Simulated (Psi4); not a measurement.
**Run report: C$_{2}$H$_{2}$O, molecular dynamics (part 1 of 2)**

- system: C$_{2}$H$_{2}$O
- method: HF/aug-cc-pVDZ, RHF (Psi4 1.11)

The geometry comes from this level: PBE0-D4/def2-TZVP.

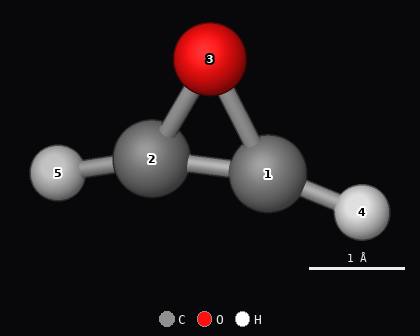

Fig. 1: The structure as given in the input (ball-and-stick view, seen at a tilt; atoms are numbered from 1 in the order of the input). Bond lengths as drawn: C–C 1.26 Å, C–H 1.07 Å and C–O 1.48 Å.

The input (run_ase.py):
```python
import numpy as np
from ase.calculators.psi4 import Psi4
from ase.io import read
from ase import units
from ase.md.velocitydistribution import MaxwellBoltzmannDistribution, Stationary
from ase.md.verlet import VelocityVerlet

atoms = read('c2h2o.xyz')
calc = Psi4(atoms=atoms, method='hf', basis='aug-cc-pVDZ', memory='1600MB', num_threads=1, charge=0, multiplicity=1, label='psi4-calc')
atoms.calc = calc

MaxwellBoltzmannDistribution(atoms, temperature_K=300.0, rng=np.random.default_rng(737))
Stationary(atoms)
dyn = VelocityVerlet(atoms, 1.0 * units.fs)
def show():
    ep, ek = atoms.get_potential_energy(), atoms.get_kinetic_energy()
    print(f'step {dyn.nsteps:3d}  Epot {ep:14.6f}  Ekin {ek:9.6f}  Etot {ep + ek:14.6f} eV  T {atoms.get_temperature():7.1f} K')
dyn.attach(show)
dyn.run(40)
```

File c2h2o.xyz:
```
5
C2H2O
C     -0.550820    -0.179980    -0.281690
C      0.460490     0.413850     0.178260
O      0.401180    -1.038480     0.459010
H     -1.479160    -0.375050    -0.779730
H      1.168330     1.179640     0.424140
```

Launched with:
```bash
python run_ase.py
```

The program's output:
```
gradient() will perform analytic gradient computation.

   => Loading Basis Set <=

    Name: AUG-CC-PVDZ
    Role: ORBITAL
    Keyword: BASIS

         ---------------------------------------------------------
                                   SCF
                              RHF Reference
                        1 Threads,   1525 MiB Core
         ---------------------------------------------------------

  ==> Geometry <==

    Molecular point group: c1
    Full point group: C1

    Geometry (in Angstrom), charge = 0, multiplicity = 1:

       Center              X                  Y                   Z               Mass
    ------------   -----------------  -----------------  -----------------  -----------------
         C           -0.698052337471    -0.022706008880    -0.389424888971    12.000000000000
         C            0.250307956525     0.757463159309    -0.065151568435    12.000000000000
         O            0.375981593328    -0.630199491103     0.390659696074    15.994914619570
         H           -1.587243178634    -0.327328556895    -0.845302170105     1.007825032230
         H            0.951358087521     1.580424290730     0.057813300751     1.007825032230

  Running in c1 symmetry.

  Rotational constants: A =      1.11163  B =      0.93378  C =      0.50755 [cm^-1]
  Rotational constants: A =  33325.79617  B =  27994.13054  C =  15216.08879 [MHz]
  Nuclear repulsion =   62.238444625260293

  Charge       = 0
  Multiplicity = 1
  Electrons    = 22
  Nalpha       = 11
  Nbeta        = 11

  ==> Algorithm <==

  SCF Algorithm Type is DF.
  DIIS enabled.
  MOM disabled.
  Fractional occupation disabled.
  Guess Type is SAD.
  Energy threshold   = 1.00e-08
  Density threshold  = 1.00e-08
  Integral threshold = 1.00e-12

  ==> Primary Basis <==

  Basis Set: AUG-CC-PVDZ
    Blend: AUG-CC-PVDZ
    Number of shells: 37
    Number of basis functions: 87
    Number of Cartesian functions: 93
    Spherical Harmonics?: true
    Max angular momentum: 2

   => Loading Basis Set <=

    Name: (AUG-CC-PVDZ AUX)
    Role: JKFIT
    Keyword: DF_BASIS_SCF

  ==> Integral Setup <==

  DFHelper Memory: AOs need 0.020 GiB; user supplied 1.118 GiB.
  SCF_SUBTYPE=INCORE selected. In-core MEM_DF algorithm will be used.
  Using in-core AOs.

  ==> MemDFJK: Density-Fitted J/K Matrices <==

    J tasked:                   Yes
    K tasked:                   Yes
    wK tasked:                   No
    Memory [MiB]:              1144
    Algorithm:                 Core
    Schwarz Cutoff:           1E-12
    Mask sparsity (%):       0.0000
    Fitting Condition:        1E-10

   => Auxiliary Basis Set <=

  Basis Set: (AUG-CC-PVDZ AUX)
    Blend: AUG-CC-PVDZ-JKFIT
    Number of shells: 108
    Number of basis functions: 322
    Number of Cartesian functions: 373
    Spherical Harmonics?: true
    Max angular momentum: 3

  Minimum eigenvalue in the overlap matrix is 4.0114693038E-05.
  Reciprocal condition number of the overlap matrix is 5.0915215069E-06.
    Using symmetric orthogonalization.

  ==> Pre-Iterations <==

  SCF Guess: Superposition of Atomic Densities via on-the-fly atomic UHF (no occupation information).

   -------------------------
    Irrep   Nso     Nmo
   -------------------------
     A         87      87
   -------------------------
    Total      87      87
   -------------------------

  ==> Iterations <==

                           Total Energy        Delta E     RMS |[F,P]|

   @DF-RHF iter SAD:  -150.86950558818393   -1.50870e+02   0.00000e+00
   @DF-RHF iter   1:  -151.55039375623954   -6.80888e-01   3.77001e-03 ADIIS/DIIS
   @DF-RHF iter   2:  -151.58875615734354   -3.83624e-02   2.47706e-03 ADIIS/DIIS
   @DF-RHF iter   3:  -151.60580746213691   -1.70513e-02   3.99332e-04 ADIIS/DIIS
   @DF-RHF iter   4:  -151.60654265011675   -7.35188e-04   9.55443e-05 DIIS
   @DF-RHF iter   5:  -151.60659357095437   -5.09208e-05   2.30204e-05 DIIS
   @DF-RHF iter   6:  -151.60659704063147   -3.46968e-06   6.02051e-06 DIIS
   @DF-RHF iter   7:  -151.60659753457475   -4.93943e-07   2.28744e-06 DIIS
   @DF-RHF iter   8:  -151.60659760736647   -7.27917e-08   1.12622e-06 DIIS
   @DF-RHF iter   9:  -151.60659763243137   -2.50649e-08   5.88005e-07 DIIS
   @DF-RHF iter  10:  -151.60659763897658   -6.54521e-09   1.70866e-07 DIIS
   @DF-RHF iter  11:  -151.60659763965324   -6.76664e-10   3.15054e-08 DIIS
   @DF-RHF iter  12:  -151.60659763966984   -1.65983e-11   7.19962e-09 DIIS
  Energy and wave function converged.

  ==> Post-Iterations <==

    Orbital Energies [Eh]
    ---------------------

    Doubly Occupied:

       1A    -20.579236     2A    -11.319710     3A    -11.316866
       4A     -1.407401     5A     -0.962222     6A     -0.826309
       7A     -0.725964     8A     -0.593997     9A     -0.534155
      10A     -0.519376    11A     -0.333057

    Virtual:

      12A      0.034029    13A      0.037923    14A      0.084879
      15A      0.091606    16A      0.106145    17A      0.113292
      18A      0.128118    19A      0.136961    20A      0.170353
      21A      0.193197    22A      0.225639    23A      0.256277
      24A      0.263194    25A      0.270959    26A      0.289248
      27A      0.311674    28A      0.330351    29A      0.340730
      30A      0.388210    31A      0.420585    32A      0.453660
      33A      0.470404    34A      0.498599    35A      0.512054
      36A      0.524539    37A      0.540242    38A      0.554286
      39A      0.588441    40A      0.600430    41A      0.621813
      42A      0.700329    43A      0.753038    44A      0.762350
      45A      0.801734    46A      0.817990    47A      0.836650
      48A      0.879112    49A      0.918019    50A      1.050311
      51A      1.065875    52A      1.088404    53A      1.180622
      54A      1.195816    55A      1.234956    56A      1.321240
      57A      1.431207    58A      1.465014    59A      1.466952
      60A      1.515486    61A      1.558049    62A      1.573750
      63A      1.630633    64A      1.643386    65A      1.806289
      66A      1.816574    67A      1.823063    68A      1.885475
      69A      1.900354    70A      1.947624    71A      2.007221
      72A      2.144778    73A      2.199195    74A      2.336247
      75A      2.530618    76A      2.594980    77A      2.644794
      78A      2.652331    79A      2.762977    80A      3.155121
      81A      3.421982    82A      3.741962    83A      3.752799
      84A      3.807589    85A      3.847832    86A      3.951253
      87A      4.015056

    Final Occupation by Irrep:
              A
    DOCC [    11 ]
    NA   [    11 ]
    NB   [    11 ]

  @DF-RHF Final Energy:  -151.60659763966984

   => Energetics <=

    Nuclear Repulsion Energy =             62.2384446252602928
    One-Electron Energy =                -329.4535006638477057
    Two-Electron Energy =                 115.6084583989175769
    Total Energy =                       -151.6065976396698431

Computation Completed

Properties will be evaluated at   0.000000,   0.000000,   0.000000 [a0]

Properties computed using the SCF density matrix

 Multipole Moments:

 ------------------------------------------------------------------------------------
     Multipole            Electronic (a.u.)      Nuclear  (a.u.)        Total (a.u.)
 ------------------------------------------------------------------------------------

 L = 1.  Multiply by 2.5417464519 to convert [e a0] to [Debye]
 Dipole X            :          0.1989453           -0.5943163           -0.3953710
 Dipole Y            :         -0.4302819            1.1717109            0.7414290
 Dipole Z            :          0.2678176           -0.7363697           -0.4685521
 Magnitude           :                                                    0.9620687

 ------------------------------------------------------------------------------------

	total time  =          1 seconds =       0.02 minutes

         ------------------------------------------------------------
                                   SCF GRAD
         ------------------------------------------------------------

  ==> Geometry <==

    Molecular point group: c1
    Full point group: C1

    Geometry (in Angstrom), charge = 0, multiplicity = 1:

       Center              X                  Y                   Z               Mass
    ------------   -----------------  -----------------  -----------------  -----------------
         C           -0.698052337471    -0.022706008880    -0.389424888971    12.000000000000
         C            0.250307956525     0.757463159309    -0.065151568435    12.000000000000
         O            0.375981593328    -0.630199491103     0.390659696074    15.994914619570
         H           -1.587243178634    -0.327328556895    -0.845302170105     1.007825032230
         H            0.951358087521     1.580424290730     0.057813300751     1.007825032230

  Nuclear repulsion =   62.238444625260293

  ==> Basis Set <==

  Basis Set: AUG-CC-PVDZ
    Blend: AUG-CC-PVDZ
    Number of shells: 37
    Number of basis functions: 87
    Number of Cartesian functions: 93
    Spherical Harmonics?: true
    Max angular momentum: 2

  ==> DFJKGrad: Density-Fitted SCF Gradients <==

    Gradient:                    1
    J tasked:                  Yes
    K tasked:                  Yes
    wK tasked:                  No
    Integrals threads:           1
    Memory [MiB]:             1144
    Schwarz Cutoff:          1E-12
    Fitting Condition:       1E-10

   => Auxiliary Basis Set <=

  Basis Set: (AUG-CC-PVDZ AUX)
    Blend: AUG-CC-PVDZ-JKFIT
    Number of shells: 108
    Number of basis functions: 322
    Number of Cartesian functions: 373
    Spherical Harmonics?: true
    Max angular momentum: 3

  -Total Gradient:
     Atom            X                  Y                   Z
    ------   -----------------  -----------------  -----------------
       1       -0.039032968453    -0.035800476755    -0.011991419248
       2        0.006426371902     0.007327942541     0.004040858881
       3        0.001972298803     0.008868991193    -0.001881054461
       4        0.016655417049     0.010894800437     0.006202913249
       5        0.013978880699     0.008708742583     0.003628701577

	total time  =          0 seconds =       0.00 minutes
```

Standard output:
```
step   0  Epot   -4125.480462  Ekin  0.128401  Etot   -4125.352061 eV  T   198.7 K
step   1  Epot   -4125.458237  Ekin  0.107527  Etot   -4125.350709 eV  T   166.4 K
step   2  Epot   -4125.427363  Ekin  0.078524  Etot   -4125.348839 eV  T   121.5 K
step   3  Epot   -4125.415050  Ekin  0.066265  Etot   -4125.348785 eV  T   102.5 K
step   4  Epot   -4125.422680  Ekin  0.072537  Etot   -4125.350143 eV  T   112.2 K
step   5  Epot   -4125.430874  Ekin  0.080122  Etot   -4125.350752 eV  T   124.0 K
step   6  Epot   -4125.430228  Ekin  0.080141  Etot   -4125.350087 eV  T   124.0 K
step   7  Epot   -4125.429901  Ekin  0.080374  Etot   -4125.349528 eV  T   124.4 K
step   8  Epot   -4125.437660  Ekin  0.087392  Etot   -4125.350268 eV  T   135.2 K
step   9  Epot   -4125.442779  Ekin  0.091362  Etot   -4125.351417 eV  T   141.4 K
step  10  Epot   -4125.429444  Ekin  0.078481  Etot   -4125.350963 eV  T   121.4 K
step  11  Epot   -4125.405508  Ekin  0.056625  Etot   -4125.348883 eV  T    87.6 K
step  12  Epot   -4125.401033  Ekin  0.052915  Etot   -4125.348118 eV  T    81.9 K
step  13  Epot   -4125.426704  Ekin  0.076773  Etot   -4125.349932 eV  T   118.8 K
step  14  Epot   -4125.456846  Ekin  0.105317  Etot   -4125.351529 eV  T   163.0 K
step  15  Epot   -4125.467497  Ekin  0.116365  Etot   -4125.351132 eV  T   180.0 K
step  16  Epot   -4125.462899  Ekin  0.112791  Etot   -4125.350108 eV  T   174.5 K
step  17  Epot   -4125.457315  Ekin  0.107189  Etot   -4125.350126 eV  T   165.8 K
step  18  Epot   -4125.450781  Ekin  0.099952  Etot   -4125.350828 eV  T   154.7 K
step  19  Epot   -4125.433649  Ekin  0.082940  Etot   -4125.350709 eV  T   128.3 K
step  20  Epot   -4125.408476  Ekin  0.059160  Etot   -4125.349316 eV  T    91.5 K
step  21  Epot   -4125.395985  Ekin  0.047711  Etot   -4125.348274 eV  T    73.8 K
step  22  Epot   -4125.410884  Ekin  0.061595  Etot   -4125.349288 eV  T    95.3 K
step  23  Epot   -4125.438292  Ekin  0.087128  Etot   -4125.351164 eV  T   134.8 K
step  24  Epot   -4125.450808  Ekin  0.099229  Etot   -4125.351578 eV  T   153.5 K
step  25  Epot   -4125.442081  Ekin  0.091698  Etot   -4125.350384 eV  T   141.9 K
step  26  Epot   -4125.429489  Ekin  0.080057  Etot   -4125.349432 eV  T   123.9 K
step  27  Epot   -4125.427109  Ekin  0.077194  Etot   -4125.349915 eV  T   119.4 K
step  28  Epot   -4125.428632  Ekin  0.077985  Etot   -4125.350647 eV  T   120.7 K
step  29  Epot   -4125.424545  Ekin  0.074610  Etot   -4125.349934 eV  T   115.4 K
step  30  Epot   -4125.425467  Ekin  0.076686  Etot   -4125.348780 eV  T   118.7 K
step  31  Epot   -4125.446785  Ekin  0.097023  Etot   -4125.349762 eV  T   150.1 K
step  32  Epot   -4125.474008  Ekin  0.122160  Etot   -4125.351847 eV  T   189.0 K
step  33  Epot   -4125.476887  Ekin  0.124827  Etot   -4125.352060 eV  T   193.1 K
step  34  Epot   -4125.451195  Ekin  0.100816  Etot   -4125.350379 eV  T   156.0 K
step  35  Epot   -4125.421024  Ekin  0.072086  Etot   -4125.348937 eV  T   111.5 K
step  36  Epot   -4125.407915  Ekin  0.058825  Etot   -4125.349090 eV  T    91.0 K
step  37  Epot   -4125.410191  Ekin  0.060063  Etot   -4125.350129 eV  T    92.9 K
step  38  Epot   -4125.413159  Ekin  0.062791  Etot   -4125.350368 eV  T    97.2 K
step  39  Epot   -4125.413847  Ekin  0.064442  Etot   -4125.349405 eV  T    99.7 K
step  40  Epot   -4125.425652  Ekin  0.076453  Etot   -4125.349199 eV  T   118.3 K
```

Trajectory as extended XYZ (Å, eV, eV/Å), 39 of the 41 frames kept, from step=0 to step=40:
```
5
Properties=species:S:1:pos:R:3:forces:R:3 step=0 energy=-4125.48050
C    -0.5508   -0.1800   -0.2817    0.6256   0.2139   0.3183
C     0.4605    0.4138    0.1783   -0.5288  -0.4636  -0.2075
O     0.4012   -1.0385    0.4590   -0.1583   0.4093  -0.1811
H    -1.4792   -0.3750   -0.7797    0.1510  -0.0093   0.0897
H     1.1683    1.1796    0.4241   -0.0893  -0.1503  -0.0193
5
Properties=species:S:1:pos:R:3:forces:R:3 step=1 energy=-4125.45827
C    -0.5573   -0.1884   -0.2837    1.9237   0.8890   0.9256
C     0.4613    0.4158    0.1763   -0.8667  -0.5796  -0.3579
O     0.4044   -1.0343    0.4610   -0.2099   0.3605  -0.2044
H    -1.4759   -0.3689   -0.7747   -0.3802  -0.1844  -0.1843
H     1.1818    1.1849    0.4339   -0.4669  -0.4854  -0.1791
5
Properties=species:S:1:pos:R:3:forces:R:3 step=2 energy=-4125.42740
C    -0.5623   -0.1962   -0.2849    2.7818   1.3874   1.3102
C     0.4615    0.4173    0.1741   -1.1459  -0.7182  -0.4663
O     0.4074   -1.0299    0.4629   -0.2485   0.2775  -0.2124
H    -1.4762   -0.3646   -0.7715   -0.7027  -0.3009  -0.3460
H     1.1908    1.1855    0.4419   -0.6846  -0.6458  -0.2854
5
Properties=species:S:1:pos:R:3:forces:R:3 step=3 energy=-4125.41508
C    -0.5650   -0.2028   -0.2851    2.9412   1.6438   1.3426
C     0.4607    0.4181    0.1715   -1.3655  -0.8773  -0.5380
O     0.4103   -1.0253    0.4646   -0.2704   0.1509  -0.2005
H    -1.4832   -0.3631   -0.7715   -0.6051  -0.3247  -0.2858
H     1.1932    1.1800    0.4472   -0.7001  -0.5927  -0.3183
5
Properties=species:S:1:pos:R:3:forces:R:3 step=4 energy=-4125.42271
C    -0.5653   -0.2081   -0.2842    2.4423   1.6653   1.0511
C     0.4588    0.4183    0.1685   -1.5133  -1.0344  -0.5749
O     0.4131   -1.0207    0.4663   -0.2732  -0.0194  -0.1673
H    -1.4961   -0.3648   -0.7743   -0.1361  -0.2722  -0.0335
H     1.1890    1.1688    0.4494   -0.5197  -0.3393  -0.2754
5
Properties=species:S:1:pos:R:3:forces:R:3 step=5 energy=-4125.43091
C    -0.5637   -0.2121   -0.2824    1.5629   1.5043   0.5862
C     0.4558    0.4177    0.1650   -1.5519  -1.1414  -0.5683
O     0.4157   -1.0160    0.4678   -0.2560  -0.2237  -0.1144
H    -1.5102   -0.3691   -0.7774    0.4450  -0.1899   0.2713
H     1.1797    1.1543    0.4491   -0.1999   0.0507  -0.1748
5
Properties=species:S:1:pos:R:3:forces:R:3 step=6 energy=-4125.43026
C    -0.5609   -0.2149   -0.2802    0.5940   1.2166   0.0999
C     0.4514    0.4161    0.1610   -1.3948  -1.1043  -0.4863
O     0.4181   -1.0115    0.4692   -0.2190  -0.4455  -0.0455
H    -1.5201   -0.3751   -0.7779    0.8794  -0.1196   0.4929
H     1.1686    1.1403    0.4470    0.1405   0.4528  -0.0610
```

The Psi4 run behind this (5 atoms in its input) took 62 s (wall time) on one thread of Intel Xeon Platinum 8259CL (Skylake/Cascade Lake). The host was shared with other jobs.
